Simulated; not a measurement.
# Os(0001) with 2 layers of random Os-Re, 2x2: scattering by chemical disorder, part 2 of 2

Wanted: resistance against the alloy's length, first Os(0001) with 2 layers of random Os-Re, 2x2.

unnamed code; plane-wave DFT, PBE, PAW files; ballistic transport by layer matching (Landauer), zero bias; PAW set soft_1.

So far. Step 2 (With 2 alloy layers): Over the solved energies the transmission per spin lies between 3.75 and 3.77, out of 4.53 channels of the lead on average (up to 4.55). The log calls the step of a lead's potential too much.

## (3) With 6 alloy layers

System of this step: Os(0001) with 6 layers of random Os-Re, 2x2. The cell holds 64 atoms: 46 Os and 18 Re. Its edges and angles: a = 5.468 Å, b = 5.468 Å, c = 34.558 Å, α = 90.0°, β = 90.0°, γ = 120.0°. It derives from Os. Regions: lead, 40 atoms (40 Os); scattering region, 24 atoms (6 Os and 18 Re). The structure is stacked along c, and the current runs across the ab planes.

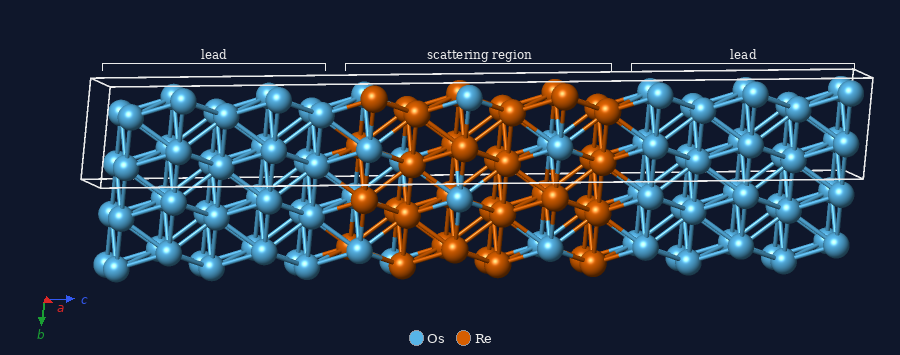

The cell of this step (osmium blue, rhenium orange). 1×2×1 cells are drawn.

Contents of input.yaml:

```yaml
crystal:
  lattice:
    - [5.4682, 0.0, 0.0]
    - [-2.7341, 4.735600113, 0.0]
    - [0.0, 0.0, 34.5576]
  atoms:
    - { symbol: Os, position: [0.1666666667, 0.3333333333, 0.03125] }
    - { symbol: Os, position: [0.1666666667, 0.8333333333, 0.03125] }
    - { symbol: Os, position: [0.6666666667, 0.3333333333, 0.03125] }
    - { symbol: Os, position: [0.6666666667, 0.8333333333, 0.03125] }
    - { symbol: Os, position: [0.3333333333, 0.1666666667, 0.09375] }
    - { symbol: Os, position: [0.3333333333, 0.6666666667, 0.09375] }
    - { symbol: Os, position: [0.8333333333, 0.1666666667, 0.09375] }
    - { symbol: Os, position: [0.8333333333, 0.6666666667, 0.09375] }
    - { symbol: Os, position: [0.1666666667, 0.3333333333, 0.15625] }
    - { symbol: Os, position: [0.1666666667, 0.8333333333, 0.15625] }
    - { symbol: Os, position: [0.6666666667, 0.3333333333, 0.15625] }
    - { symbol: Os, position: [0.6666666667, 0.8333333333, 0.15625] }
    - { symbol: Os, position: [0.3333333333, 0.1666666667, 0.21875] }
    - { symbol: Os, position: [0.3333333333, 0.6666666667, 0.21875] }
    - { symbol: Os, position: [0.8333333333, 0.1666666667, 0.21875] }
    - { symbol: Os, position: [0.8333333333, 0.6666666667, 0.21875] }
    - { symbol: Os, position: [0.1666666667, 0.3333333333, 0.28125] }
    - { symbol: Os, position: [0.1666666667, 0.8333333333, 0.28125] }
    - { symbol: Os, position: [0.6666666667, 0.3333333333, 0.28125] }
    - { symbol: Os, position: [0.6666666667, 0.8333333333, 0.28125] }
    - { symbol: Os, position: [0.3333333333, 0.1666666667, 0.34375] }
    - { symbol: Re, position: [0.3333333333, 0.6666666667, 0.34375] }
    - { symbol: Re, position: [0.8333333333, 0.1666666667, 0.34375] }
    - { symbol: Os, position: [0.8333333333, 0.6666666667, 0.34375] }
    - { symbol: Re, position: [0.1666666667, 0.3333333333, 0.40625] }
    - { symbol: Os, position: [0.1666666667, 0.8333333333, 0.40625] }
    - { symbol: Re, position: [0.6666666667, 0.3333333333, 0.40625] }
    - { symbol: Re, position: [0.6666666667, 0.8333333333, 0.40625] }
    - { symbol: Re, position: [0.3333333333, 0.1666666667, 0.46875] }
    - { symbol: Re, position: [0.3333333333, 0.6666666667, 0.46875] }
    - { symbol: Os, position: [0.8333333333, 0.1666666667, 0.46875] }
    - { symbol: Re, position: [0.8333333333, 0.6666666667, 0.46875] }
    - { symbol: Re, position: [0.1666666667, 0.3333333333, 0.53125] }
    - { symbol: Re, position: [0.1666666667, 0.8333333333, 0.53125] }
    - { symbol: Re, position: [0.6666666667, 0.3333333333, 0.53125] }
    - { symbol: Re, position: [0.6666666667, 0.8333333333, 0.53125] }
    - { symbol: Re, position: [0.3333333333, 0.1666666667, 0.59375] }
    - { symbol: Os, position: [0.3333333333, 0.6666666667, 0.59375] }
    - { symbol: Re, position: [0.8333333333, 0.1666666667, 0.59375] }
    - { symbol: Os, position: [0.8333333333, 0.6666666667, 0.59375] }
    - { symbol: Re, position: [0.1666666667, 0.3333333333, 0.65625] }
    - { symbol: Re, position: [0.1666666667, 0.8333333333, 0.65625] }
    - { symbol: Re, position: [0.6666666667, 0.3333333333, 0.65625] }
    - { symbol: Re, position: [0.6666666667, 0.8333333333, 0.65625] }
    - { symbol: Os, position: [0.3333333333, 0.1666666667, 0.71875] }
    - { symbol: Os, position: [0.3333333333, 0.6666666667, 0.71875] }
    - { symbol: Os, position: [0.8333333333, 0.1666666667, 0.71875] }
    - { symbol: Os, position: [0.8333333333, 0.6666666667, 0.71875] }
    - { symbol: Os, position: [0.1666666667, 0.3333333333, 0.78125] }
    - { symbol: Os, position: [0.1666666667, 0.8333333333, 0.78125] }
    - { symbol: Os, position: [0.6666666667, 0.3333333333, 0.78125] }
    - { symbol: Os, position: [0.6666666667, 0.8333333333, 0.78125] }
    - { symbol: Os, position: [0.3333333333, 0.1666666667, 0.84375] }
    - { symbol: Os, position: [0.3333333333, 0.6666666667, 0.84375] }
    - { symbol: Os, position: [0.8333333333, 0.1666666667, 0.84375] }
    - { symbol: Os, position: [0.8333333333, 0.6666666667, 0.84375] }
    - { symbol: Os, position: [0.1666666667, 0.3333333333, 0.90625] }
    - { symbol: Os, position: [0.1666666667, 0.8333333333, 0.90625] }
    - { symbol: Os, position: [0.6666666667, 0.3333333333, 0.90625] }
    - { symbol: Os, position: [0.6666666667, 0.8333333333, 0.90625] }
    - { symbol: Os, position: [0.3333333333, 0.1666666667, 0.96875] }
    - { symbol: Os, position: [0.3333333333, 0.6666666667, 0.96875] }
    - { symbol: Os, position: [0.8333333333, 0.1666666667, 0.96875] }
    - { symbol: Os, position: [0.8333333333, 0.6666666667, 0.96875] }
kpoints:
  mp_grid: { grid: [5, 5, 1] }
hamiltonian:
  xc: pbe
  pseudopotentials: { kind: paw, paw: { folder: soft_1 } }
scf:
  occupations: { method: fermi_dirac, width: 0.1 }
output:
  transmission:
    leads: [[0, 8]]
    kmesh: [10, 10]
    e_range: [-0.05, 0.05]
    de: 0.05
  write_potential: true
  write_density: true
  volumetric_format: npy
```

Run with:

```sh
$ dft run input.yaml --threads 4 --pin off --max-ram 15360MiB --backend cpu --events-out ev --progress --plain --runs-dir out
```

Numbers of over 12 decimals in the logs are rounded to 6 here.

The log of the run:

```text
[...]
Crystal: 64 atoms, lattice volume = 894.876 Å³
Basis set: ecut = 420 eV, 17377 PW (Γ)
Bands: 604, of which v1, the nominal top of the filled ones, is band 503 counted from 1 (502 counted from 0)
Symmetry: 1 space group operations
[...]
k-points: 13 of 25 (time reversal used)
[...]
SCF iter   1: F=—  HF=-719433.474644 eV  |F-HF|=—  |Δ(HF+E_count)|=         —  Δρ=9.44e-2  dr2=2.38e3  ethr=3.10e-3  ⟨swp⟩=5.0  Hψ=25014  notcnv=0  defer=18
[...]
SCF iter  11: F=-719400.427858 eV  HF=-719400.427858 eV  |F-HF|=4.89e-9  |Δ(HF+E_count)|=   1.75e-9  Δρ=1.50e-7  dr2=4.60e-9  ethr=9.94e-12  ⟨swp⟩=8.0  Hψ=13206  notcnv=0
SCF 1 converged in 11 iterations: F = -719400.427858 eV  dr2 = 4.60e-9
[...]
transmission: 334 of 3328 steps passed
transmission: 666 of 3328 steps passed
[...]
transmission: 3328 of 3328 steps passed
SCF converged after 11 iterations
Free energy (F): -719400.427858 eV
[...]
Internal energy: -719399.036384 eV  (E = F + TS)
E sigma→0 (E₀):  -719399.732121 eV
Entropy (-TS):   -1.391474 eV (-21.742 meV/atom)
Fermi energy:    25.877140 eV
[...]
--- Band table (eV; the first three rows and the last of 13) ---
  k-point 0: bands = [... 499 lower, 26.3577, 26.3690, 26.4787, 26.4945, 26.5321, 26.5448, 26.9851, 27.0304, ... 97 higher]
  k-point 1: bands = [... 499 lower, 25.9340, 26.0228, 26.0570, 26.1548, 26.3289, 26.3385, 26.3685, 26.3944, ... 97 higher]
  k-point 2: bands = [... 499 lower, 25.5760, 25.6057, 25.6299, 25.6384, 25.6977, 25.7155, 25.7999, 25.9138, ... 97 higher]
  k-point 12: bands = [... 499 lower, 25.6814, 25.6939, 25.7016, 25.7605, 25.8967, 25.9900, 26.0279, 26.0380, ... 97 higher]
--- Transmission ---
  basis      : 223 plane waves across, 64 finite elements along
  points     : 52, standing for a mesh of 10 x 10
[...]
channels       : 4.550000e0 a spin
[...]
junction   : crystal 0 to crystal 0, 0.70 to 30.94 Å
    transmission   : 3.113975e0 a spin
[...]
```

The job ended after 11 min (4 threads of AMD EPYC 7R13 (Zen 3), shared host; peak memory 10 GiB).

Numbers from this step:

```
free energy                                   : -719400.4279 eV
energy at zero smearing                       : -719399.7321 eV
Fermi energy                                  : 25.88 eV
transmission per spin nearest the Fermi level : 3.114
step of the lead's potential                  : 38.5 meV
```

Per spin. Transmission, zone mean against energy, zero at the Fermi level:

| energy (eV) | transmission, zone mean |
| --- | --- |
| -0.0500 | 3.03 |
| 0.0000 | 3.11 |
| 0.0500 | 3.15 |

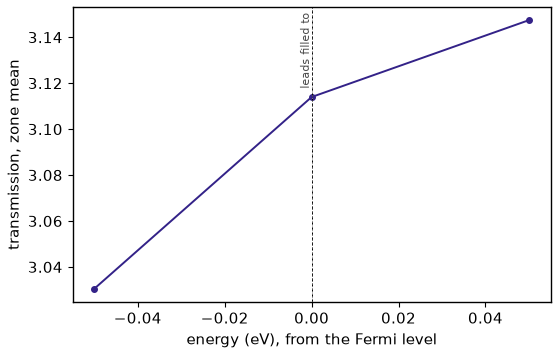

Transmission, zone mean against energy.

Over the solved energies the transmission per spin lies between 3.03 and 3.15, out of 4.53 channels of the lead on average (up to 4.55). The log calls the step of a lead's potential too much.

## (4) With 10 alloy layers

System of this step: Os(0001) with 10 layers of random Os-Re, 2x2. The cell holds 80 atoms: 50 Os and 30 Re. Cell: a = 5.468 Å, b = 5.468 Å, c = 43.197 Å, α = 90.0°, β = 90.0°, γ = 120.0°. It derives from Os. Regions: lead, 40 atoms (40 Os); scattering region, 40 atoms (30 Re and 10 Os). The structure is stacked along c, and the current runs across the ab planes.

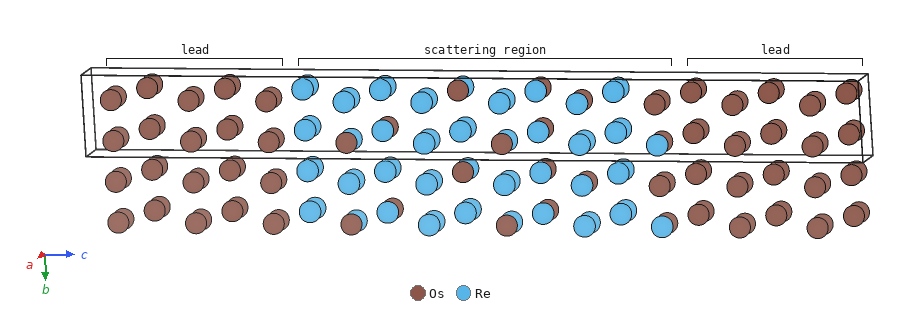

The cell of this step (osmium brown, rhenium blue). 1×2×1 cells are drawn.

Contents of input.yaml:

```yaml
crystal:
  lattice:
    - [5.4682, 0.0, 0.0]
    - [-2.7341, 4.735600113, 0.0]
    - [0.0, 0.0, 43.197]
  atoms:
    - { symbol: Os, position: [0.1666666667, 0.3333333333, 0.025] }
    - { symbol: Os, position: [0.1666666667, 0.8333333333, 0.025] }
    - { symbol: Os, position: [0.6666666667, 0.3333333333, 0.025] }
    - { symbol: Os, position: [0.6666666667, 0.8333333333, 0.025] }
    - { symbol: Os, position: [0.3333333333, 0.1666666667, 0.075] }
    - { symbol: Os, position: [0.3333333333, 0.6666666667, 0.075] }
    - { symbol: Os, position: [0.8333333333, 0.1666666667, 0.075] }
    - { symbol: Os, position: [0.8333333333, 0.6666666667, 0.075] }
    - { symbol: Os, position: [0.1666666667, 0.3333333333, 0.125] }
    - { symbol: Os, position: [0.1666666667, 0.8333333333, 0.125] }
    - { symbol: Os, position: [0.6666666667, 0.3333333333, 0.125] }
    - { symbol: Os, position: [0.6666666667, 0.8333333333, 0.125] }
    - { symbol: Os, position: [0.3333333333, 0.1666666667, 0.175] }
    - { symbol: Os, position: [0.3333333333, 0.6666666667, 0.175] }
    - { symbol: Os, position: [0.8333333333, 0.1666666667, 0.175] }
    - { symbol: Os, position: [0.8333333333, 0.6666666667, 0.175] }
    - { symbol: Os, position: [0.1666666667, 0.3333333333, 0.225] }
    - { symbol: Os, position: [0.1666666667, 0.8333333333, 0.225] }
    - { symbol: Os, position: [0.6666666667, 0.3333333333, 0.225] }
    - { symbol: Os, position: [0.6666666667, 0.8333333333, 0.225] }
    - { symbol: Re, position: [0.3333333333, 0.1666666667, 0.275] }
    - { symbol: Re, position: [0.3333333333, 0.6666666667, 0.275] }
    - { symbol: Re, position: [0.8333333333, 0.1666666667, 0.275] }
    - { symbol: Re, position: [0.8333333333, 0.6666666667, 0.275] }
    - { symbol: Re, position: [0.1666666667, 0.3333333333, 0.325] }
    - { symbol: Re, position: [0.1666666667, 0.8333333333, 0.325] }
    - { symbol: Re, position: [0.6666666667, 0.3333333333, 0.325] }
    - { symbol: Os, position: [0.6666666667, 0.8333333333, 0.325] }
    - { symbol: Re, position: [0.3333333333, 0.1666666667, 0.375] }
    - { symbol: Os, position: [0.3333333333, 0.6666666667, 0.375] }
    - { symbol: Re, position: [0.8333333333, 0.1666666667, 0.375] }
    - { symbol: Re, position: [0.8333333333, 0.6666666667, 0.375] }
    - { symbol: Re, position: [0.1666666667, 0.3333333333, 0.425] }
    - { symbol: Re, position: [0.1666666667, 0.8333333333, 0.425] }
    - { symbol: Re, position: [0.6666666667, 0.3333333333, 0.425] }
    - { symbol: Re, position: [0.6666666667, 0.8333333333, 0.425] }
    - { symbol: Re, position: [0.3333333333, 0.1666666667, 0.475] }
    - { symbol: Re, position: [0.3333333333, 0.6666666667, 0.475] }
    - { symbol: Os, position: [0.8333333333, 0.1666666667, 0.475] }
    - { symbol: Re, position: [0.8333333333, 0.6666666667, 0.475] }
    - { symbol: Re, position: [0.1666666667, 0.3333333333, 0.525] }
    - { symbol: Re, position: [0.1666666667, 0.8333333333, 0.525] }
    - { symbol: Re, position: [0.6666666667, 0.3333333333, 0.525] }
    - { symbol: Os, position: [0.6666666667, 0.8333333333, 0.525] }
    - { symbol: Os, position: [0.3333333333, 0.1666666667, 0.575] }
    - { symbol: Os, position: [0.3333333333, 0.6666666667, 0.575] }
    - { symbol: Re, position: [0.8333333333, 0.1666666667, 0.575] }
    - { symbol: Re, position: [0.8333333333, 0.6666666667, 0.575] }
    - { symbol: Os, position: [0.1666666667, 0.3333333333, 0.625] }
    - { symbol: Re, position: [0.1666666667, 0.8333333333, 0.625] }
    - { symbol: Re, position: [0.6666666667, 0.3333333333, 0.625] }
    - { symbol: Re, position: [0.6666666667, 0.8333333333, 0.625] }
    - { symbol: Re, position: [0.3333333333, 0.1666666667, 0.675] }
    - { symbol: Re, position: [0.3333333333, 0.6666666667, 0.675] }
    - { symbol: Re, position: [0.8333333333, 0.1666666667, 0.675] }
    - { symbol: Re, position: [0.8333333333, 0.6666666667, 0.675] }
    - { symbol: Os, position: [0.1666666667, 0.3333333333, 0.725] }
    - { symbol: Os, position: [0.1666666667, 0.8333333333, 0.725] }
    - { symbol: Os, position: [0.6666666667, 0.3333333333, 0.725] }
    - { symbol: Re, position: [0.6666666667, 0.8333333333, 0.725] }
    - { symbol: Os, position: [0.3333333333, 0.1666666667, 0.775] }
    - { symbol: Os, position: [0.3333333333, 0.6666666667, 0.775] }
    - { symbol: Os, position: [0.8333333333, 0.1666666667, 0.775] }
    - { symbol: Os, position: [0.8333333333, 0.6666666667, 0.775] }
    - { symbol: Os, position: [0.1666666667, 0.3333333333, 0.825] }
    - { symbol: Os, position: [0.1666666667, 0.8333333333, 0.825] }
    - { symbol: Os, position: [0.6666666667, 0.3333333333, 0.825] }
    - { symbol: Os, position: [0.6666666667, 0.8333333333, 0.825] }
    - { symbol: Os, position: [0.3333333333, 0.1666666667, 0.875] }
    - { symbol: Os, position: [0.3333333333, 0.6666666667, 0.875] }
    - { symbol: Os, position: [0.8333333333, 0.1666666667, 0.875] }
    - { symbol: Os, position: [0.8333333333, 0.6666666667, 0.875] }
    - { symbol: Os, position: [0.1666666667, 0.3333333333, 0.925] }
    - { symbol: Os, position: [0.1666666667, 0.8333333333, 0.925] }
    - { symbol: Os, position: [0.6666666667, 0.3333333333, 0.925] }
    - { symbol: Os, position: [0.6666666667, 0.8333333333, 0.925] }
    - { symbol: Os, position: [0.3333333333, 0.1666666667, 0.975] }
    - { symbol: Os, position: [0.3333333333, 0.6666666667, 0.975] }
    - { symbol: Os, position: [0.8333333333, 0.1666666667, 0.975] }
    - { symbol: Os, position: [0.8333333333, 0.6666666667, 0.975] }
kpoints:
  mp_grid: { grid: [5, 5, 1] }
hamiltonian:
  xc: pbe
  pseudopotentials: { kind: paw, paw: { folder: soft_1 } }
scf:
  occupations: { method: fermi_dirac, width: 0.1 }
output:
  transmission:
    leads: [[0, 8]]
    kmesh: [10, 10]
    e_range: [-0.05, 0.05]
    de: 0.05
  write_potential: true
  write_density: true
  volumetric_format: npy
```

The log of the run:

```text
[...]
Crystal: 80 atoms, lattice volume = 1118.595 Å³
Basis set: ecut = 420 eV, 21739 PW (Γ)
Bands: 750, of which v1, the nominal top of the filled ones, is band 625 counted from 1 (624 counted from 0)
Symmetry: 1 space group operations
[...]
k-points: 13 of 25 (time reversal used)
[...]
SCF iter   1: F=—  HF=-895422.684637 eV  |F-HF|=—  |Δ(HF+E_count)|=         —  Δρ=1.01e-1  dr2=4.29e3  ethr=3.10e-3  ⟨swp⟩=5.0  Hψ=31531  notcnv=0  defer=24
[...]
SCF iter  11: F=-895375.537640 eV  HF=-895375.537640 eV  |F-HF|=2.08e-8  |Δ(HF+E_count)|=   1.23e-8  Δρ=1.97e-7  dr2=2.07e-8  ethr=8.00e-12  ⟨swp⟩=8.1  Hψ=21603  notcnv=0
SCF 1 converged in 11 iterations: F = -895375.537640 eV  dr2 = 2.07e-8
[...]
transmission: 417 of 4160 steps passed
transmission: 832 of 4160 steps passed
[...]
transmission: 4160 of 4160 steps passed
SCF converged after 11 iterations
Free energy (F): -895375.537640 eV
[...]
Internal energy: -895373.750287 eV  (E = F + TS)
E sigma→0 (E₀):  -895374.643964 eV
Entropy (-TS):   -1.787353 eV (-22.342 meV/atom)
Fermi energy:    25.831021 eV
[...]
--- Band table (eV; the first three rows and the last of 13) ---
  k-point 0: bands = [... 621 lower, 26.6572, 26.6659, 26.6728, 26.6795, 26.6886, 26.7170, 26.7251, 26.7397, ... 121 higher]
  k-point 1: bands = [... 621 lower, 25.9553, 25.9755, 26.0188, 26.0402, 26.0653, 26.1063, 26.1616, 26.1982, ... 121 higher]
  k-point 2: bands = [... 621 lower, 25.5170, 25.5305, 25.5513, 25.5669, 25.6358, 25.7156, 25.7347, 25.8236, ... 121 higher]
  k-point 12: bands = [... 621 lower, 25.6171, 25.6276, 25.6385, 25.6721, 25.7911, 25.9185, 25.9532, 25.9669, ... 121 higher]
--- Transmission ---
  basis      : 223 plane waves across, 80 finite elements along
  points     : 52, standing for a mesh of 10 x 10
[...]
channels       : 4.550000e0 a spin
[...]
junction   : crystal 0 to crystal 0, 0.70 to 39.58 Å
    transmission   : 2.916831e0 a spin
[...]
```

Elapsed: 16 min, on 4 threads; peak memory 8.6 GiB.

This step gave:

| Quantity | Value |
| --- | --- |
| free energy | -895375.5376 eV |
| energy at zero smearing | -895374.6440 eV |
| Fermi energy | 25.83 eV |
| transmission per spin nearest the Fermi level | 2.917 |
| step of the lead's potential | 21.9 meV |

Per spin. Transmission, zone mean against energy, zero at the Fermi level:

| energy (eV) | transmission, zone mean |
| --- | --- |
| -0.0500 | 2.86 |
| 0.0000 | 2.92 |
| 0.0500 | 2.96 |

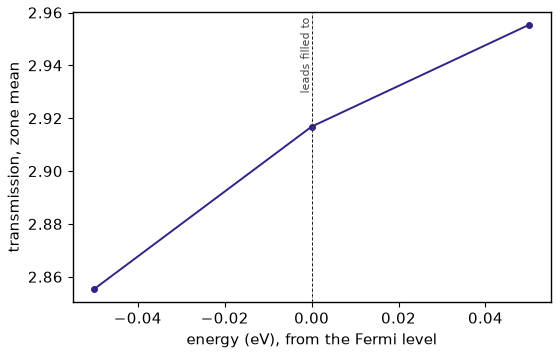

Transmission, zone mean, plotted against energy.

Over the solved energies the transmission per spin lies between 2.86 and 2.96, out of 4.53 channels of the lead on average (up to 4.55).

## (5) The fit

This step: plane-wave DFT, PBE, PAW files; ballistic transport by layer matching (Landauer), zero bias; residual resistivity from the slope of the area resistance, atoms on the host's lattice; PAW set soft_1.

This step gave:

```yaml
resistivity: 15.07 µΩ cm
intercept: 0.1063 fΩ m²
scatter_about_the_fit: 0.02847 fΩ m²
```

Resistance, by row:

| run | length (Å) | T | channels N | RA (fΩ m²) |
| --- | --- | --- | --- | --- |
| n2 | 4.32 | 3.762 | 4.533 | 0.1512 |
| n6 | 12.96 | 3.097 | 4.533 | 0.3418 |
| n10 | 21.6 | 2.909 | 4.533 | 0.4116 |

The area resistance by length of the alloy:

| length of the alloy (Å) | area resistance (fΩ m²) |
| --- | --- |
| 4.32 | 0.151 |
| 12.96 | 0.342 |
| 21.60 | 0.412 |

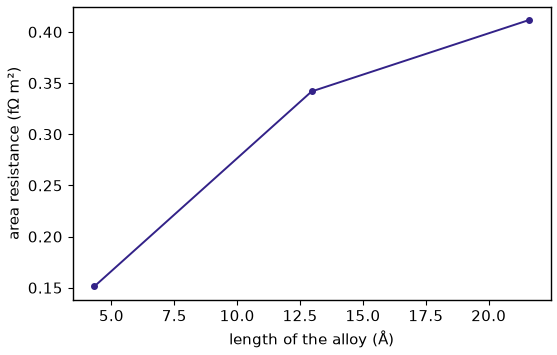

Area resistance against length of the alloy.

The area resistance goes from 0.15 to 0.41 fΩ m² between 4.3 and 21.6 Å, a slope of 15 µΩ cm.

By hand from the end points: (0.4116 − 0.1512) fΩ m² / (21.60 − 4.32) Å = 15 µΩ cm, since 1 fΩ m² per Å is 1000 µΩ cm.

## (6) Summary of results

```json
{
 "resistivity from the slope": "15.1 µΩ cm",
 "area resistance over 4.32 Å": "0.151 fΩ m²",
 "area resistance over 13.0 Å": "0.342 fΩ m²",
 "area resistance over 21.6 Å": "0.412 fΩ m²"
}
```

In words: The slope gives 15 µΩ cm. The points scatter by 0.028 fΩ m² about the line, with one random draw a length in a 2x2 cell, so the slope is a rough value. Read with a model of isotropic scattering on a spherical Fermi surface and the lead's 1.4×10¹⁵ S/m², this slope means a mean free path near 40 Å (a rough figure, since the alloy's own channel count differs); over these lengths the model's slope is 1.09 times its bulk resistivity, which would be 14 µΩ cm. The atoms sit on the host's lattice, so scattering by size misfit is left out. Spin-orbit coupling is left out, which matters for Os and Re. A lead's potential steps by up to 38 meV from period to period, which the log calls too much, so longer leads could move the result.

[Logs are printed without paths, hosts, clocks, repeated set-up lines and the standing remarks that a program may print on its own settings, such as how far it seeks lower states.]

[Hosts, paths, dates, database ids (printed as entryN), source tags and the programs' standing remarks are cut or masked in the printed files.]
